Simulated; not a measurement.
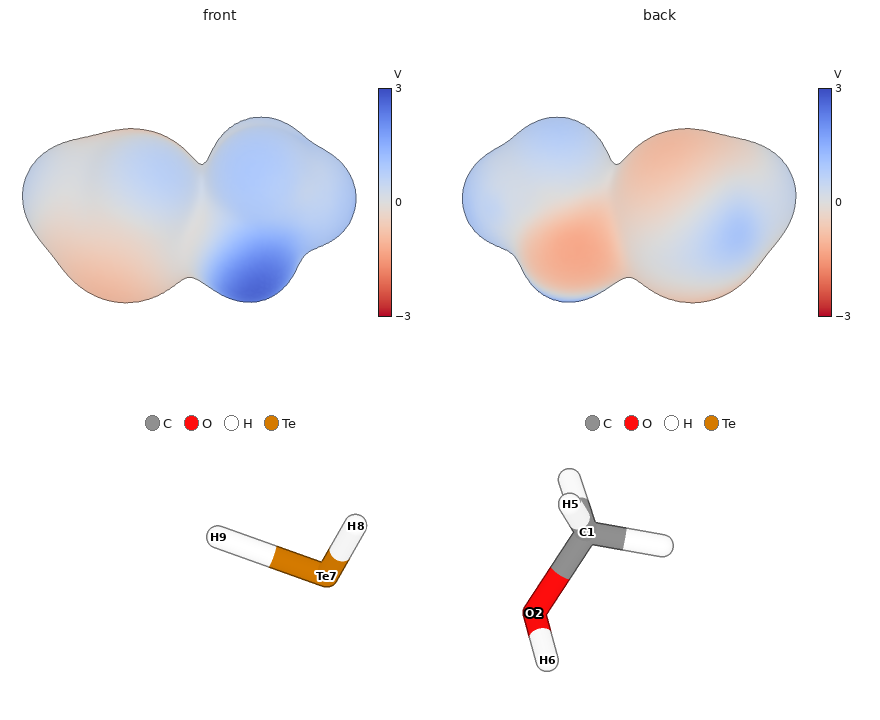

Figure 1: CH$_{4}$O···H$_{2}$Te. The molecular electrostatic potential painted on the density surface at 0.002 e/bohr³, seen from the front and from behind; the colour scale runs from red (negative) to blue (positive). The bare structure is drawn below in the same view.

Geometry: PBE0-D4/def2-TZVP; core potentials replace the inner electrons of Te.

Computed with an electronic-structure code, RKS PBE0-D4/def2-TZVPPD.

```json
{"atom": "C", "x (Å)": "-0.0720", "y (Å)": "0.5501", "z (Å)": "-1.3754"}
{"atom": "O", "x (Å)": "-0.4416", "y (Å)": "-0.6825", "z (Å)": "-0.7930"}
{"atom": "H", "x (Å)": "-0.6739", "y (Å)": "1.3209", "z (Å)": "-0.8941"}
{"atom": "H", "x (Å)": "-0.2766", "y (Å)": "0.5720", "z (Å)": "-2.4517"}
{"atom": "H", "x (Å)": "0.9858", "y (Å)": "0.7861", "z (Å)": "-1.2098"}
{"atom": "H", "x (Å)": "0.0844", "y (Å)": "-1.3833", "z (Å)": "-1.1846"}
{"atom": "Te", "x (Å)": "-0.5004", "y (Å)": "-0.6723", "z (Å)": "2.2686"}
{"atom": "H", "x (Å)": "0.9524", "y (Å)": "-0.0486", "z (Å)": "1.7827"}
{"atom": "H", "x (Å)": "-0.0581", "y (Å)": "-0.4425", "z (Å)": "3.8573"}
```

### Which sites attract a positive test charge, and which a negative one?

A positive charge is drawn to the negative regions and a negative charge to the positive ones. The most negative region (about −1.2 V) lies over O2, the most positive (about +2.5 V) over H6. O2 is a likely acceptor of a hydrogen bond.

The PBE0-D4/def2-TZVPPD run behind this (9 atoms in its input) took 0.95 s of wall time on 4 threads of AMD EPYC 9R45. Launch command: `dft run in.yaml --threads 4 --pin off --events-out ev --progress --plain --max-ram 9574MiB`. The host was shared, so the time is rough. The program was a development build.
